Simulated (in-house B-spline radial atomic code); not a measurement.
Run report: Es¹⁷⁺, many-body perturbation calculation

Es¹⁷⁺, core [Xe] 4f14 5d10 6s2. Computed at this level: configuration interaction of two valence electrons with many-body perturbation theory for the core (screened one- and two-electron correlation potentials), Breit and QED, no-pair Dirac, B-spline basis (in-house B-spline radial atomic code).

**Key numbers**

| quantity | value |
| --- | --- |
| outcome | converged |
| hardware | 1 CPU thread, shared host |
| wall time | 3.5 min |

**Remarks**

Caveats: the outer s2 shell is a soft core here, levels are rough.

**The input**
```
basis_form = 3
Z = 99
core_configuration = [Xe] 4f14 5d10 6s2
rms_radius = 5.850476623640732
mass_number = 252
speed_of_light = 137.035999084
box_radius = 4.737
lmax = 6
intervals = 58
virtual_cutoff = 19602.0
```

The run was one of a batch that the task file lists, launched with:
```bash
python <driver script> task.json out
```

The program writes its results to a structured record and prints no log; tables and figures of this report are taken from that record.

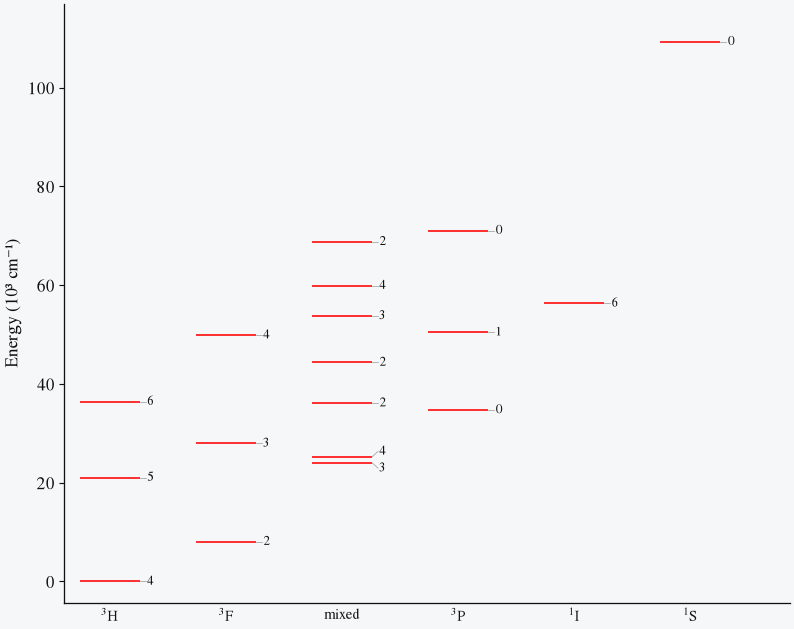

Levels of Es¹⁷⁺ (einsteinium, Z = 99), two electrons outside the core [Xe] 4f¹⁴ 5d¹⁰ 6s². CI+MBPT: configuration interaction in the frozen-core Dirac–Hartree–Fock potential with screened core-valence correlation, Breit and QED terms; computed with a B-spline radial code. The lowest level is 5f² ³H₄. The first excited level, 5f² ³F₂, lies at 8,070 cm⁻¹. The ground term spreads over 36,400 cm⁻¹ in the order J = 4, 5, 6, a normal multiplet. All levels drawn have even parity, so no electric dipole line joins them. The ionisation energy is 332.0 eV, against 327.5 eV from CI without core-valence correlation and a tabulated theoretical value of 342.0 eV.

| Level | E (cm⁻¹) |
| --- | --- |
| 5f² ³H₄ | 0 |
| 5f² ³F₂ | 8,067 |
| 5f² ³H₅ | 21,040 |
| 5f 6p J = 3 (even, mixed, level 4) | 24,020 |
| 5f² J = 4 (even, mixed, level 5) | 25,270 |
| 5f² ³F₃ | 27,960 |
| 5f² ³P₀ | 34,720 |
| 5f 6p J = 2 (even, mixed, level 8) | 36,110 |
| 5f² ³H₆ | 36,420 |
| 5f² J = 2 (even, mixed, level 10) | 44,350 |
| 5f² ³F₄ | 49,890 |
| 5f² ³P₁ | 50,490 |
| 5f 6p J = 3 (even, mixed, level 13) | 53,780 |
| 5f² ¹I₆ | 56,310 |
| 5f 6p J = 4 (even, mixed, level 15) | 59,920 |
| 5f² J = 2 (even, mixed, level 16) | 68,800 |
